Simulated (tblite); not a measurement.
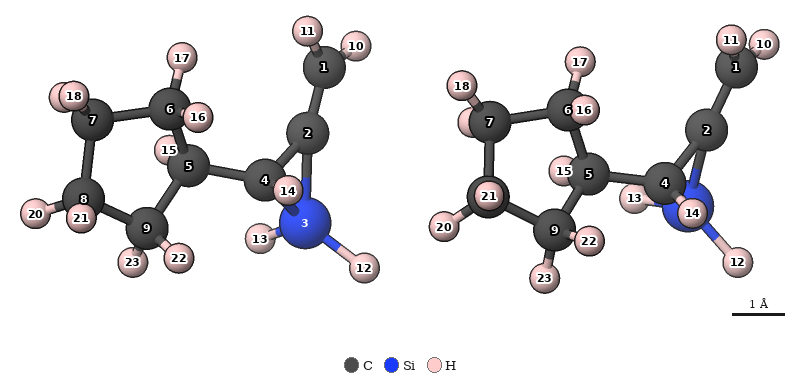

Two geometries of C8H14Si, drawn at one scale. One is the start of a relaxation, the other its converged end. The picture is a ball-and-stick view, seen at a tilt.

The calculation used tblite 0.8.0, GFN2-xTB geometry optimisation, gas phase. 

Which geometry has the lower energy?

Answer. The left one is the relaxed one. Over 133 geometry steps the energy falls by 16.8 kcal/mol. The largest move after the best rigid fit is that of an H atom, 0.94 Å. Largest moves by element: H 0.94 Å, Si 0.53 Å, C 0.42 Å. Near-neighbour distances that change, for instance: C–C 1.358 → 1.314 Å, C–C 1.496 → 1.536 Å, C–H 1.129 → 1.091 Å, C–H 1.111 → 1.089 Å. Among the angles between lasting bonds that change: Si–C–C 111.3° → 122.2°, C–C–H 118.1° → 111.8°, H–C–H 114.0° → 108.1°. Among other motions, torsion angles change about C–C by about 30°.

Run time: the GFN2-xTB geometry optimisation behind this (23 atoms in its input) took 1.3 s of wall time on one thread of Arm Neoverse V1, with a peak memory of 0.18 GiB. The host was shared with other jobs.
